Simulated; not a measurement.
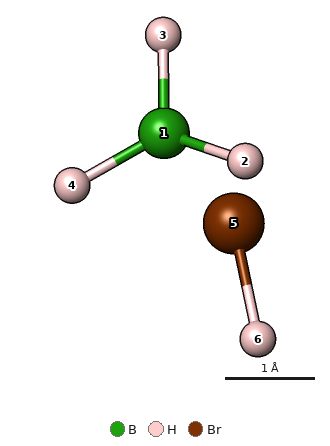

Figure 1. The structure as given in the input (ball-and-stick view, seen at an oblique angle; atoms are numbered from 1 in the order of the input).

**BH$_{4}$Br: nudged elastic band**

System: BH$_{4}$Br.
Method: RKS revPBE/def2-TZVP.

It belongs to a series of runs on one base structure; here: band between the two ends. Figures and captions count atoms from 1; the log counts them from 0 in places.

Input
```yaml
crystal:
  periodic: [false, false, false]
  atoms:
    - { symbol: B, position_ang: [0.025885, 0.145055, 0.005334] }
    - { symbol: H, position_ang: [0.195004, 0.768443, 1.022432] }
    - { symbol: H, position_ang: [0.927887, 0.100119, -0.795164] }
    - { symbol: H, position_ang: [-1.096138, -0.061884, -0.379212] }
    - { symbol: Br, position_ang: [0.481804, -2.042475, 0.899798] }
    - { symbol: H, position_ang: [-0.398442, -1.994558, 2.036012] }
basis:
  gaussian: { orbitals: def2-TZVP }
hamiltonian:
  xc: revpbe
neb:
  order_check: false
  images: 7
  f_tol: 0.05
  max_iterations: 60
  final_atoms:
    - { symbol: B, position_ang: [0.14276162, -0.63597494, -0.83169049] }
    - { symbol: H, position_ang: [-0.34520848, 0.48007432, 2.99442769] }
    - { symbol: H, position_ang: [1.07565213, 0.10511775, -0.72282658] }
    - { symbol: H, position_ang: [-1.00041586, -0.2861302, -0.87754254] }
    - { symbol: Br, position_ang: [0.50391389, -2.50782075, -0.94420766] }
    - { symbol: H, position_ang: [-0.2407033, -0.24056618, 3.17103958] }
  initial_path:
    images:
      - { positions_ang: [[0.025885, 0.145055, 0.005334], [0.195004, 0.768443, 1.022432], [0.927887, 0.100119, -0.795164], [-1.096138, -0.061884, -0.379212], [0.481804, -2.042475, 0.899798], [-0.398442, -1.994558, 2.036012]] }
      - { positions_ang: [[0.00635428, 0.10728315, 0.00371298], [0.14105273, 0.57677578, 1.1514513], [0.93649514, 0.09426369, -0.75072712], [-1.09487533, -0.07011171, -0.42806412], [0.42261688, -2.08308927, 0.86034652], [-0.27564369, -1.71042164, 1.95248044]] }
      - { positions_ang: [[-0.01317643, 0.06951131, 0.00209195], [0.08710145, 0.38510856, 1.28047061], [0.94510327, 0.08840838, -0.70629023], [-1.09361267, -0.07833941, -0.47691624], [0.36342976, -2.12370354, 0.82089504], [-0.15284539, -1.42628529, 1.86894887]] }
      - { positions_ang: [[-0.03270715, 0.03173946, 0.00047093], [0.03315018, 0.19344133, 1.40948991], [0.95371141, 0.08255307, -0.66185335], [-1.09235, -0.08656712, -0.52576835], [0.30424264, -2.16431781, 0.78144356], [-0.03004708, -1.14214893, 1.78541731]] }
      - { positions_ang: [[-0.05223787, -0.00603239, -0.0011501], [-0.02080109, 0.00177411, 1.53850921], [0.96231954, 0.07669776, -0.61741647], [-1.09108733, -0.09479483, -0.57462047], [0.24505552, -2.20493208, 0.74199208], [0.09275122, -0.85801258, 1.70188575]] }
      - { positions_ang: [[-0.003488, -0.16351803, -0.2087852], [-0.10190294, 0.12134916, 1.90248883], [0.99065269, 0.08380276, -0.64376899], [-1.06841946, -0.14262867, -0.65035099], [0.30977012, -2.28065425, 0.32044214], [0.00938759, -0.70365098, 2.06917421]] }
      - { positions_ang: [[0.04526187, -0.32100366, -0.4164203], [-0.18300479, 0.24092422, 2.26646845], [1.01898584, 0.09090775, -0.67012152], [-1.04575159, -0.19046251, -0.72608151], [0.37448471, -2.35637642, -0.10110779], [-0.07397604, -0.54928938, 2.43646267]] }
      - { positions_ang: [[0.09401175, -0.4784893, -0.62405539], [-0.26410663, 0.36049927, 2.63044807], [1.04731899, 0.09801275, -0.69647405], [-1.02308372, -0.23829635, -0.80181202], [0.4391993, -2.43209858, -0.52265773], [-0.15733967, -0.39492778, 2.80375112]] }
      - { positions_ang: [[0.14276162, -0.63597494, -0.83169049], [-0.34520848, 0.48007432, 2.99442769], [1.07565213, 0.10511775, -0.72282658], [-1.00041586, -0.2861302, -0.87754254], [0.50391389, -2.50782075, -0.94420766], [-0.2407033, -0.24056618, 3.17103958]] }
```

Hardware: 2 threads of Intel Xeon @ 2.50GHz (Skylake/Cascade Lake), 32 GiB of memory available, shared host.

Launch command:
```bash
dft run input.yaml --threads 2 --pin off --max-ram 3072MiB --backend cpu --events-out ev --progress --plain --runs-dir out
```

What the program printed
```
Engine: dft, x86_64-unknown-linux-gnu
Functional definition: revPBE
  parameter kappa = 1.245
  parameter beta = 0.06672455060314922
  exchange = pbe_x(kappa = kappa, mu = beta*pi^2/3)
  correlation = pbe_c(beta = beta)
721 factors; their error is unknown
mean field evaluation 1: about -70775.3242 eV, gradient 4.1e1 eV
mean field evaluation 2: about -70754.0366 eV, gradient 7.9e1 eV
mean field evaluation 4: about -70780.6875 eV, gradient 6.7e0 eV
mean field evaluation 8: about -70780.8009 eV, gradient 1.8e-1 eV
mean field evaluation 16: about -70780.8010 eV, gradient 1.6e-5 eV
mean field -70780.80096377 eV, -2601.1464584685 hartree, gradient 1.6e-5 eV, S^2 0.000000; 0 other end points of the search recorded, 0 dependent functions left out
the calculation of the forces begins
reference -70780.80100983 eV, -2601.1464601613 hartree; 22, 22 occupied and 81, 81 virtual orbitals, 721 factors
721 factors; their error is unknown
mean field -70781.45481466 eV, -2601.1704870457 hartree, gradient 3.0e-5 eV, S^2 0.000000; 0 other end points of the search recorded, 0 dependent functions left out
[... from here on the field's lines of each further geometry are left out, up to the last ...]
NEB iter   1: max|band force component| = 4.252e0 eV/Å  barrier→ = 1.4440 eV  barrier← = 2.0979 eV  Δτ_max = 0.2000 Å  (232 SCF iters)
NEB iter   2: max|band force component| = 2.752e0 eV/Å  barrier→ = 0.6563 eV  barrier← = 1.3102 eV  Δτ_max = 0.2000 Å  (228 SCF iters)
NEB iter   3: max|band force component| = 1.460e0 eV/Å  barrier→ = 0.2160 eV  barrier← = 0.8699 eV  Δτ_max = 0.2000 Å  (207 SCF iters)
NEB iter   4: max|band force component| = 1.751e0 eV/Å  barrier→ = 0.2442 eV  barrier← = 0.8981 eV  Δτ_max = 0.0995 Å  (207 SCF iters)
NEB iter   5: max|band force component| = 1.384e0 eV/Å  barrier→ = 0.1837 eV  barrier← = 0.8375 eV  Δτ_max = 0.0995 Å  (197 SCF iters)
NEB iter   6: max|band force component| = 3.342e-1 eV/Å  barrier→ = 0.1552 eV  barrier← = 0.8091 eV  CI = image 2  Δτ_max = 0.2000 Å  (202 SCF iters)
NEB iter   7: max|band force component| = 6.924e-1 eV/Å  barrier→ = 0.1728 eV  barrier← = 0.8266 eV  CI = image 2  Δτ_max = 0.0835 Å  (200 SCF iters)
NEB iter   8: max|band force component| = 2.954e-1 eV/Å  barrier→ = 0.1821 eV  barrier← = 0.8359 eV  CI = image 2  Δτ_max = 0.0502 Å  (197 SCF iters)
NEB iter   9: max|band force component| = 1.091e-1 eV/Å  barrier→ = 0.1735 eV  barrier← = 0.8274 eV  CI = image 2  Δτ_max = 0.0531 Å  (200 SCF iters)
NEB iter  10: max|band force component| = 9.580e-2 eV/Å  barrier→ = 0.1742 eV  barrier← = 0.8280 eV  CI = image 2  Δτ_max = 0.0379 Å  (200 SCF iters)
NEB iter  11: max|band force component| = 1.387e-1 eV/Å  barrier→ = 0.1743 eV  barrier← = 0.8282 eV  CI = image 2  Δτ_max = 0.0189 Å  (192 SCF iters)
the calculation of the forces begins
reference -70781.45145612 eV, -2601.1703636213 hartree; 22, 22 occupied and 81, 81 virtual orbitals, 721 factors
721 factors; their error is unknown
mean field evaluation 800: about -70775.8495 eV, gradient 3.8e1 eV
mean field -70780.62666718 eV, -2601.1400531871 hartree, gradient 3.1e-5 eV, S^2 0.000000; 1 other end points of the search recorded, 0 dependent functions left out
the calculation of the forces begins
reference -70780.62671236 eV, -2601.1400548474 hartree; 22, 22 occupied and 81, 81 virtual orbitals, 721 factors
NEB iter  12: max|band force component| = 4.013e-2 eV/Å  barrier→ = 0.1743 eV  barrier← = 0.8281 eV  CI = image 2  Δτ_max = 0.0000 Å  (390 SCF iters)
```

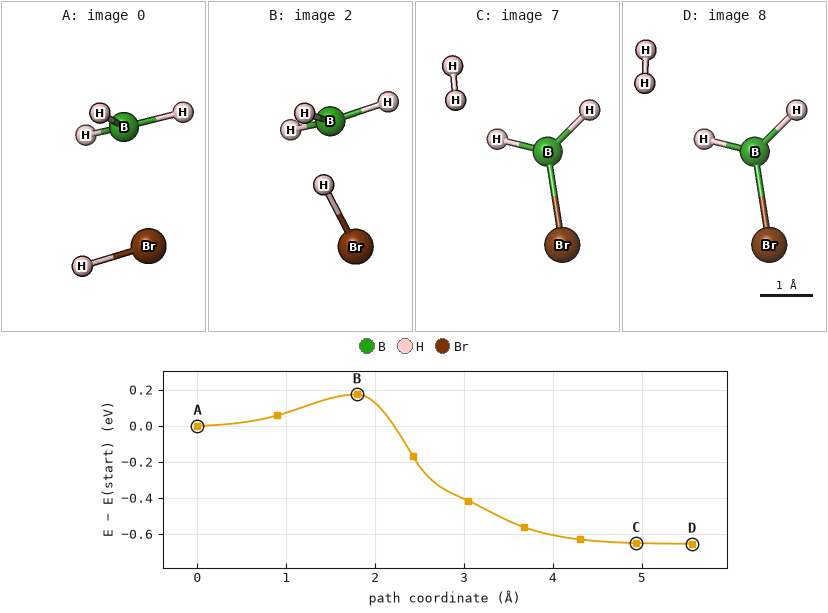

Figure 2. Images of the last band (counted from 0; ball-and-stick, seen at a tilt) above the energy along the path; the line is a cubic interpolation that uses the forces. The highest image is number 2, 0.174 eV above the start and 0.828 eV above the end (the climbing image); the end lies 0.654 eV below the start. The path is 5.56 Å long. The band converged in 12 iterations.

```
Total energy: -70780.62671236 eV, -2601.1400548474 hartree
Atom 0 at    -0.030271    -0.007518     0.102448 Å, force    -0.001467     0.002713    -0.019617 eV/Å
Atom 1 at    -0.039012     0.387309     1.270310 Å, force    -0.001184     0.002531     0.006285 eV/Å
Atom 2 at     1.011159     0.089981    -0.478902 Å, force    -0.009571    -0.003182     0.006166 eV/Å
Atom 3 at    -1.097556    -0.100971    -0.430533 Å, force     0.009542     0.001204     0.003719 eV/Å
Atom 4 at     0.202492    -2.417461     0.860694 Å, force     0.000098    -0.001538    -0.001054 eV/Å
Atom 5 at     0.089187    -1.036640     1.465184 Å, force     0.002582    -0.001729     0.004501 eV/Å
Dipole moment:     0.003296    -0.005027     0.137320 e Å
this run last wrote the band of iteration 12 to [file]
```

The last band as extended XYZ (Å, eV, eV/Å)
```
6
Properties=species:S:1:pos:R:3:forces:R:3 image=0 energy=-70780.80096
B     0.0259    0.1451    0.0053   -0.0042   0.0069   0.0075
H     0.1950    0.7684    1.0224    0.0083   0.0106  -0.0052
H     0.9279    0.1001   -0.7952   -0.0014  -0.0011  -0.0037
H    -1.0961   -0.0619   -0.3792   -0.0059   0.0017  -0.0049
Br    0.4818   -2.0425    0.8998    0.0051  -0.0083   0.0158
H    -0.3984   -1.9946    2.0360   -0.0018  -0.0098  -0.0096
6
Properties=species:S:1:pos:R:3:forces:R:3 image=1 energy=-70780.74368
B    -0.0199    0.1108    0.0034   -0.0015   0.0272  -0.0239
H    -0.0416    0.5518    1.1272   -0.0023   0.0343  -0.0378
H     1.0207    0.1238   -0.5987   -0.0051   0.0141  -0.0284
H    -1.0605   -0.0083   -0.5869    0.0016   0.0158  -0.0299
Br    0.1342   -2.2676    0.7902   -0.0016   0.0343  -0.0126
H     0.1031   -1.5958    2.0541    0.0090  -0.1256   0.1326
6
Properties=species:S:1:pos:R:3:forces:R:3 image=2 energy=-70780.62667
B    -0.0303   -0.0075    0.1024   -0.0015   0.0027  -0.0196
H    -0.0390    0.3873    1.2703   -0.0012   0.0025   0.0063
H     1.0112    0.0900   -0.4789   -0.0096  -0.0032   0.0062
H    -1.0976   -0.1010   -0.4305    0.0095   0.0012   0.0037
Br    0.2025   -2.4175    0.8607    0.0001  -0.0015  -0.0011
H     0.0892   -1.0366    1.4652    0.0026  -0.0017   0.0045
6
Properties=species:S:1:pos:R:3:forces:R:3 image=3 energy=-70780.96693
B    -0.0040   -0.3494    0.0954    0.0455  -0.5424  -0.0384
H    -0.0347    0.2778    1.3242    0.0161  -0.1522   0.0683
H     0.9961    0.0981   -0.3891    0.0028  -0.0227   0.1444
H    -1.0990   -0.1173   -0.3324    0.0174  -0.0230   0.1453
Br    0.2205   -2.3951    0.6307   -0.0128   0.0398  -0.3286
H     0.0571   -0.5994    1.4603   -0.0690   0.7005   0.0090
6
Properties=species:S:1:pos:R:3:forces:R:3 image=4 energy=-70781.21671
B     0.0176   -0.5518   -0.0648    0.0164  -0.1239  -0.0596
H    -0.1195    0.3783    1.5327   -0.0126   0.0650   0.0624
H     1.0122    0.0518   -0.3484   -0.0135  -0.0160   0.0003
H    -1.0870   -0.1525   -0.3012    0.0146  -0.0152  -0.0010
Br    0.2131   -2.4769    0.2622   -0.0059  -0.0154  -0.1105
H     0.0995   -0.3344    1.7086    0.0011   0.1056   0.1083
6
Properties=species:S:1:pos:R:3:forces:R:3 image=5 energy=-70781.36415
B     0.0480   -0.5812   -0.3020    0.0043  -0.0136  -0.0655
H    -0.2088    0.3643    1.9292   -0.0032   0.0222   0.0867
H     1.0234    0.1087   -0.3615    0.0046  -0.0256  -0.0284
H    -1.0718   -0.1713   -0.3977    0.0018  -0.0245  -0.0298
Br    0.2985   -2.4789   -0.1532    0.0025  -0.0125  -0.0559
H     0.0467   -0.3269    2.0744   -0.0099   0.0540   0.0928
6
Properties=species:S:1:pos:R:3:forces:R:3 image=6 energy=-70781.43135
B     0.0782   -0.5851   -0.4883    0.0028  -0.0042  -0.0172
H    -0.2624    0.3725    2.3017   -0.0025   0.0086   0.0307
H     1.0371    0.1296   -0.4522   -0.0061  -0.0095  -0.0143
H    -1.0533   -0.2008   -0.5438    0.0071  -0.0044  -0.0141
Br    0.3754   -2.4740   -0.4751    0.0020  -0.0016  -0.0180
H    -0.0389   -0.3275    2.4468   -0.0033   0.0111   0.0329
6
Properties=species:S:1:pos:R:3:forces:R:3 image=7 energy=-70781.45141
B     0.1082   -0.6030   -0.6624    0.0056  -0.0041  -0.0129
H    -0.2925    0.4189    2.6720   -0.0008   0.0018   0.0067
H     1.0518    0.1276   -0.5764   -0.0066  -0.0023  -0.0006
H    -1.0301   -0.2405   -0.7237    0.0024   0.0021   0.0006
Br    0.4441   -2.4831   -0.7149    0.0003   0.0003  -0.0021
H    -0.1454   -0.3051    2.7946   -0.0010   0.0021   0.0083
6
Properties=species:S:1:pos:R:3:forces:R:3 image=8 energy=-70781.45482
B     0.1428   -0.6360   -0.8317   -0.0013   0.0078  -0.0024
H    -0.3452    0.4801    2.9944    0.0017  -0.0123   0.0039
H     1.0757    0.1051   -0.7228    0.0002  -0.0027   0.0009
H    -1.0004   -0.2861   -0.8775    0.0006  -0.0027   0.0009
Br    0.5039   -2.5078   -0.9442    0.0005  -0.0027   0.0003
H    -0.2407   -0.2406    3.1710   -0.0018   0.0126  -0.0036
```

Summary

| quantity | value |
| --- | --- |
| outcome | converged |
| highest image above the start | 0.174 eV |
| highest image above the end | 0.828 eV |
| wall time | 3 min (CPU time 5.6 min) |
| peak memory | 0.17 GiB |

Remarks

Whether the highest image is a saddle point, and of what order, was not checked.
